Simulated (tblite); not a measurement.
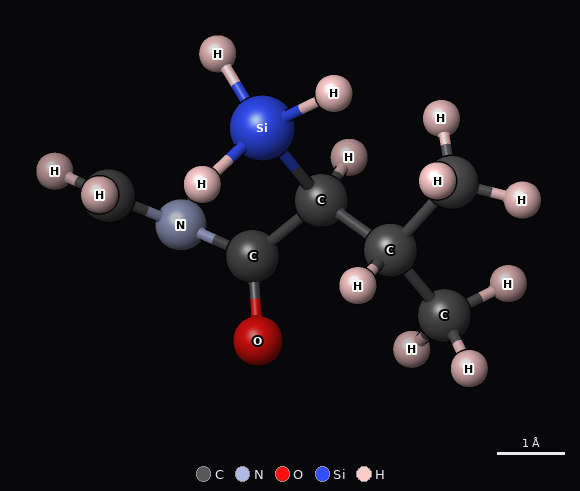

C6H13NOSi, before the relaxation. A ball-and-stick model, seen from a free direction.

Level of theory: tblite, GFN2-xTB geometry optimisation, gas phase.

```xyz
22

C     3.4173   -0.2569   -0.3990
N     2.4608   -1.0548   -0.7655
C     1.1452   -0.5868   -0.9340
O     0.7783   -0.2840   -2.1264
C     0.1589   -0.4101    0.1440
Si    0.8560    0.9031    1.2964
C    -1.1764    0.1089   -0.2945
C    -1.9159   -0.7334   -1.2683
C    -2.0385    0.3430    0.9506
H     3.2489    0.8012   -0.2146
H     4.4132   -0.6341   -0.2657
H     0.1065   -1.3711    0.6937
H     1.8820    0.3316    2.1653
H     1.3239    2.0368    0.4826
H    -0.3061    1.3603    2.1157
H    -1.0444    1.1092   -0.7367
H    -1.3226   -1.3010   -1.9800
H    -2.6132   -0.0800   -1.8652
H    -2.6295   -1.4290   -0.7273
H    -3.0529   -0.0628    0.8219
H    -2.1325    1.4414    1.1350
H    -1.5694   -0.2119    1.7714
```

**Where does the relaxation end?**

The largest move after the best rigid fit is that of H11, 1.72 Å. Largest moves by element: H 1.72 Å, O 1.42 Å, C 0.91 Å, Si 0.59 Å, N 0.51 Å. Some distances before and after: C3–O4 1.284 → 1.211 Å, C1–N2 1.298 → 1.246 Å, N2–C3 1.406 → 1.361 Å, C7–C8 1.485 → 1.528 Å. Bond angles that change, for instance: C1–N2–C3 121.2° → 134.5°, N2–C3–C5 125.4° → 112.7°, Si6–C5–C7 105.5° → 114.1°. Among other motions, groups turn about C3–C5 by about 50°, C7–C9 by about 45°, C5–Si6 by about 35°. The energy falls by 128.5 kJ/mol in 158 geometry steps.

The structure at the end:

```xyz
22

C     3.1801   -1.1204   -0.5589
N     2.0302   -0.9002   -0.9866
C     1.1756    0.1577   -0.9240
O     1.1371    1.0352   -1.7576
C     0.1999    0.0490    0.2201
Si    0.7235    1.4653    1.4025
C    -1.2371    0.1687   -0.3050
C    -1.5657   -1.0309   -1.1933
C    -2.2461    0.2662    0.8338
H     3.7773   -0.3963   -0.0029
H     3.6236   -2.0919   -0.7406
H     0.3259   -0.9202    0.7121
H     2.1838    1.4352    1.5374
H     0.2898    2.7433    0.8529
H     0.1396    1.2103    2.7201
H    -1.2938    1.0763   -0.9146
H    -0.8661   -1.0949   -2.0231
H    -2.5712   -0.9389   -1.5986
H    -1.5092   -1.9565   -0.6224
H    -3.2586    0.2599    0.4358
H    -2.1102    1.1831    1.4027
H    -2.1388   -0.5803    1.5095
```

After the run, drawn alike:

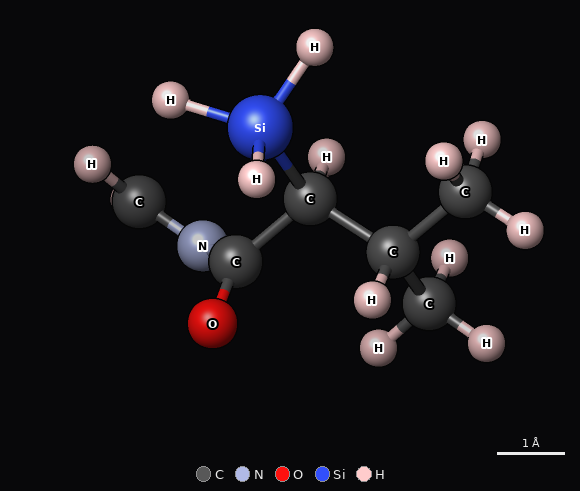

The GFN2-xTB geometry optimisation behind this (22 atoms in its input) took 1.4 s on one thread of Arm Neoverse V1, with a peak memory of 0.18 GiB. The host was shared, so the time is rough.
